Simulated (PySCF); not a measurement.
# NaCl (SMILES [Na][Cl]): CCSDTQ/STO-6G

What is the energy change on altering one bond length of NaCl at CCSDTQ/STO-6G? The job is set up through a Python script.

The results are computed with PySCF 2.14.0.

12 further runs of the same task are left out: 12 set aside as unsound or not needed.

## (1) The molecule

The species is NaCl (2 atoms), meant as a singlet with charge 0. As SMILES, `[Na][Cl]`. The coordinates come from a PBE0-D4/def2-TZVP relaxation.

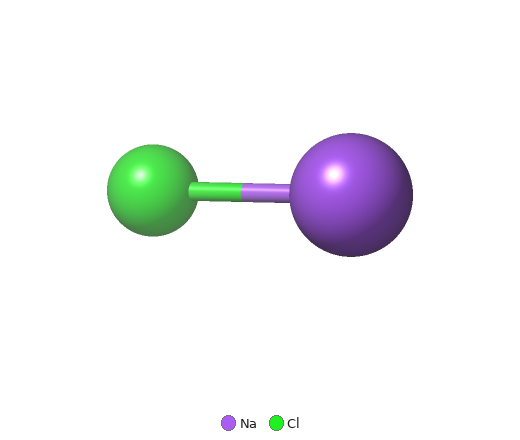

The structure, seen from a chosen angle (sodium purple, chlorine green).

## (2) The energy at CCSDTQ/STO-6G

run.py reads:

```python
from pyscf import gto, cc

mol = gto.Mole()
mol.atom = '''
Na  -0.989600   0.304100  -0.517000
Cl   1.019100  -0.364200   0.521000
'''
mol.spin = 0
mol.max_memory = 1860
mol.basis = 'sto-6g'
mol.verbose = 3
mol.charge = 0
mol.build()

mf = mol.RHF()
mf.conv_tol = 1e-10
mf.kernel()
if not mf.converged:
    mf = mf.newton().run(mf.mo_coeff, mf.mo_occ)

mycc = cc.CCSDTQ(mf, frozen=6)
mycc.kernel()
energy = mycc.e_tot
print('E(%s) = %.9f' % ('CCSDTQ', energy))
```

Launch:

```
$ OMP_NUM_THREADS=1 python run.py
```

Output:

```text
converged SCF energy = -619.308073381018
_make_eris_incore_RCCSDTQ
RCCSDTQ converged
E(RCCSDTQ) = -619.3527482745798   E_corr = -0.04467489356142802
E_corr(same-spin) = -0.0116423009262009
E_corr(oppo-spin) = -0.0330325926352271
E(CCSDTQ) = -619.352748275
```

It took 8.7 s on 1 thread of Arm Neoverse V1, shared host; peak memory 0.13 GiB.

## (3) The distorted shape at the same level

run.py reads:

```python
from pyscf import gto, scf, cc

mol = gto.M(
    atom='''
Na    -2.629269     0.827252    -1.369305
Cl     1.925820    -0.688238     0.984547
''',
    verbose=3,
    unit='bohr',
    max_memory=1860,
    charge=0,
    spin=0,
    basis='sto-6g',
)

mf = scf.RHF(mol)
mf.conv_tol = 1e-10
mf.kernel()
if not mf.converged:
    mf = mf.newton().run(mf.mo_coeff, mf.mo_occ)

mycc = cc.CCSDTQ(mf, frozen=6)
mycc.kernel()
e_final = mycc.e_tot
print('E = %.10f Eh' % e_final)
```

Launch:

```
$ OMP_NUM_THREADS=1 python run.py
```

Output:

```text
converged SCF energy = -619.263392618906
_make_eris_incore_RCCSDTQ
RCCSDTQ converged
E(RCCSDTQ) = -619.3058367030937   E_corr = -0.04244408418823141
E_corr(same-spin) = -0.0111342210089836
E_corr(oppo-spin) = -0.0313098631792478
E = -619.3058367031 Eh
```

It took 8.4 s on 1 thread of Arm Neoverse V1, shared host; peak memory 0.12 GiB.

## (4) Summary of results

Level: CCSDTQ/STO-6G, 6 core orbitals frozen.

| quantity | value |
| --- | --- |
| first shape: total energy | -619.35275 Eh |
| first shape: dipole moment (Hartree–Fock density) | 9.87 D |
| first shape: HOMO energy (Hartree–Fock orbitals) | -5.50 eV |
| first shape: LUMO energy (Hartree–Fock orbitals) | 10.67 eV |
| first shape: HOMO–LUMO gap (Hartree–Fock orbitals) | 16.17 eV |
| first shape: correlation energy (6 core orbitals frozen) | -44.7 mEh |
| first shape: T1 diagnostic | 0.005 |
| distorted shape: total energy | -619.30584 Eh |
| distorted shape: dipole moment (Hartree–Fock density) | 12.52 D |
| distorted shape: HOMO energy (Hartree–Fock orbitals) | -4.21 eV |
| distorted shape: LUMO energy (Hartree–Fock orbitals) | 9.25 eV |
| distorted shape: HOMO–LUMO gap (Hartree–Fock orbitals) | 13.46 eV |
| distorted shape: correlation energy (6 core orbitals frozen) | -42.4 mEh |
| distorted shape: T1 diagnostic | 0.005 |
| energy change with the Na1–Cl2 bond stretched from 2.358 to 2.829 Å | 1.277 eV |

With the Na1–Cl2 bond stretched from 2.358 to 2.829 Å the energy rises by 1.28 eV (29 kcal/mol). The first shape isn't relaxed at this level, so the change isn't measured from a minimum. The minimal basis adds a large error of its own.
